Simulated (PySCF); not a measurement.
**One shape, several levels: C3H8BN (SMILES BN(C)C=C)**

Wanted: a comparison of 6 runs (HF/STO-3G, HF/def2-SVP, wB97X/6-31G, B3LYP/6-31G*, PBE0/def2-SVP) of C3H8BN. Input form: a Python script.

The results are computed with PySCF 2.14.0.

**1. The molecule**

C3H8BN: 13 atoms, total charge 0, spin state singlet. As SMILES, `BN(C)C=C`. The shape is that of a PBE0-D4/def2-TZVP optimisation. This is one conformer, not always the lowest.

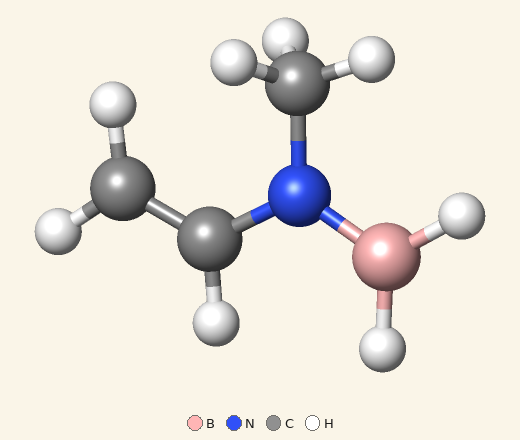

Viewed from a chosen angle; boron pink, nitrogen blue, carbon grey, hydrogen white.

**2. Energy and forces at HF/STO-3G (run 1)**

Contents of geometry.xyz:

```xyz
13

B     -0.159400     0.370500    -1.851000
N      0.038300     0.124900    -0.488300
C      1.288400     0.426600     0.178700
C     -0.969900    -0.427900     0.300800
C     -0.894100    -0.703300     1.600300
H     -1.217900     0.095500    -2.333200
H      0.732500     0.845600    -2.488700
H      1.726000    -0.479300     0.608900
H      1.131200     1.145100     0.988800
H      1.983100     0.849700    -0.542900
H     -1.878000    -0.630300    -0.255600
H     -0.009800    -0.518600     2.195600
H     -1.750000    -1.133500     2.101700
```

Contents of input.py:

```python
import pyscf.grad
from pyscf import gto

mol = gto.Mole()
mol.atom = 'geometry.xyz'
mol.max_memory = 1860
mol.charge = 0
mol.verbose = 4
mol.basis = 'sto-3g'
mol.spin = 0
mol.build()

hf = mol.RHF()
hf.conv_tol = 1e-10
hf.kernel()
if not hf.converged:
    hf = hf.newton().run(hf.mo_coeff, hf.mo_occ)

etot = hf.e_tot
print('Final energy', etot)
grad = hf.Gradients().kernel()
hf.analyze()
```

Started as:

```console
$ OMP_NUM_THREADS=1 python input.py
```

Log:

```text
PySCF version 2.14.0

[... 67 lines left out ...]
converged SCF energy = -194.979338513582
[... 16 lines left out ...]
Two-electron Energy =                  229.452136107467027
[... 6 lines left out ...]
MO #3   energy= -11.071569986379   occ= 2
[... 4 lines left out ...]
MO #8   energy= -0.89446481026595  occ= 2
[... 4 lines left out ...]
MO #13  energy= -0.560990060228687 occ= 2
[... 4 lines left out ...]
MO #18  energy= -0.423383292368876 occ= 2
[... 4 lines left out ...]
MO #23  energy= 0.600184774928057  occ= 0
[... 4 lines left out ...]
MO #28  energy= 0.734846294161732  occ= 0
[... 4 lines left out ...]
MO #33  energy= 1.03211279372489   occ= 0
[... 49 lines left out ...]
Dipole moment(X, Y, Z, Debye):  0.53121, -0.00878,  0.87188
```

It took 4.2 s on 1 thread of Intel Xeon at 2.70GHz, shared host; peak memory 0.12 GiB.

**3. Energy and forces at HF/def2-SVP (run 2)**

Contents of job.py:

```python
from pyscf import gto

mol = gto.M(
    atom='''
B       -0.159400       0.370500      -1.851000
N        0.038300       0.124900      -0.488300
C        1.288400       0.426600       0.178700
C       -0.969900      -0.427900       0.300800
C       -0.894100      -0.703300       1.600300
H       -1.217900       0.095500      -2.333200
H        0.732500       0.845600      -2.488700
H        1.726000      -0.479300       0.608900
H        1.131200       1.145100       0.988800
H        1.983100       0.849700      -0.542900
H       -1.878000      -0.630300      -0.255600
H       -0.009800      -0.518600       2.195600
H       -1.750000      -1.133500       2.101700
''',
    spin=0,
    max_memory=1860,
    basis='def2-svp',
    verbose=3,
)

mf = mol.RHF()
mf.conv_tol = 1e-10
mf.kernel()
if not mf.converged:
    mf = mf.newton().run(mf.mo_coeff, mf.mo_occ)

energy = mf.e_tot
print(f'total energy: {energy:.8f} hartree')
grad = mf.nuc_grad_method().kernel()
dip = mf.dip_moment()
pop, q = mf.mulliken_pop()
```

Started as:

```console
$ OMP_NUM_THREADS=1 python job.py
```

Log:

```text
converged SCF energy = -197.253979370742
total energy: -197.25397937 hartree
[... 8 lines left out ...]
Dipole moment(X, Y, Z, Debye):  0.63187,  0.05717,  0.74644
[... 124 lines left out ...]
charge of   12H =      0.05394
```

Run time: 20 s. Hardware: 1 thread of Intel Xeon at 2.70GHz, shared host; peak memory 0.26 GiB.

Runs 3 to 5 aren't shown in full; the table further down has their settings and results.

**4. Energy and forces at PBE0/def2-SVP (run 6)**

Contents of run.py:

```python
import pyscf.grad
from pyscf import gto, dft

mol = gto.M(
    atom='''
B     -0.301222     0.700144    -3.497883
N      0.072377     0.236027    -0.922753
C      2.434723     0.806157     0.337694
C     -1.832845    -0.808614     0.568430
C     -1.689604    -1.329044     3.024129
H     -2.301497     0.180469    -4.409109
H      1.384224     1.597952    -4.702961
H      3.261667    -0.905746     1.150654
H      2.137658     2.163925     1.868561
H      3.747516     1.605700    -1.025932
H     -3.548906    -1.191094    -0.483014
H     -0.018519    -0.980012     4.149083
H     -3.307021    -2.142005     3.971637
''',
    unit='bohr',
    basis='def2-svp',
    verbose=3,
    max_memory=1860,
)

mf = dft.RKS(mol, xc='pbe0')
mf.conv_tol = 1e-10
mf.grids.level = 5
mf.kernel()
if not mf.converged:
    mf = mf.newton().run(mf.mo_coeff, mf.mo_occ)

e_tot = mf.e_tot
print('E = %.10f Eh' % e_tot)
grad = mf.Gradients().kernel()
mf.analyze()
```

Started as:

```console
$ OMP_NUM_THREADS=1 python run.py
```

Log:

```text
converged SCF energy = -198.342520726717
[... 15 lines left out ...]
MO #6   energy= -0.961563308100255 occ= 2
[... 12 lines left out ...]
MO #19  energy= -0.247724757578681 occ= 2
[... 12 lines left out ...]
MO #32  energy= 0.256653640502256  occ= 0
[... 12 lines left out ...]
MO #45  energy= 0.639559111429266  occ= 0
[... 12 lines left out ...]
MO #58  energy= 0.958091587126931  occ= 0
[... 12 lines left out ...]
MO #71  energy= 1.53948689618751   occ= 0
[... 12 lines left out ...]
MO #84  energy= 1.92789238382463   occ= 0
[... 12 lines left out ...]
MO #97  energy= 2.55688508993674   occ= 0
[... 12 lines left out ...]
MO #110 energy= 3.44438387770298   occ= 0
[... 14 lines left out ...]
Dipole moment(X, Y, Z, Debye):  0.69931, -0.01304,  1.15270
```

Wall time 78 s (1 thread of Intel Xeon at 2.70GHz, shared host); peak memory 1.1 GiB.

**5. The series**

```
run                               level  integration grid  Cartesian functions  energy (Eh)  dipole moment (D)  HOMO energy (eV)  LUMO energy (eV)  wall time
  1                           HF/STO-3G                 –                   no  -194.979339               1.02             -7.28              7.62      4.2 s
  2                         HF/def2-SVP                 –                   no  -197.253979               0.98             -9.02              3.33       20 s
  3                         wB97X/6-31G                 5                   no  -198.626720               1.25             -8.78              2.22       68 s
  4  B3LYP/6-31G* (spherical functions)                 5                   no  -198.740356               1.32             -6.26             -0.17       56 s
  5  B3LYP/6-31G* (Cartesian functions)                 5                  yes  -198.744238               1.32             -6.26             -0.17       52 s
  6                       PBE0/def2-SVP                 5                   no  -198.342521               1.35             -6.74             -0.34       78 s
```

**6. Summary of results**

| quantity | value |
| --- | --- |
| run 6: total energy | -198.34252 Eh |
| run 6: dipole moment | 1.35 D |
| run 6: HOMO energy | -6.74 eV |
| run 6: LUMO energy | -0.34 eV |
| run 6: HOMO–LUMO gap | 6.40 eV |
| run 6: largest force on an atom | 0.351 eV/Å |

**Reading.** The dipole moment (its size) runs from 0.98 D (HF/def2-SVP) to 1.35 D (PBE0/def2-SVP). The HOMO–LUMO gap runs from 6.09 eV (B3LYP/6-31G*) to 14.89 eV (HF/STO-3G). The two ends differ in method and basis. Totals of different functionals can't be ranked against each other. In run 1 the basis is minimal, so the values are rough. All runs together took 4.6 min, the longest 78 s.
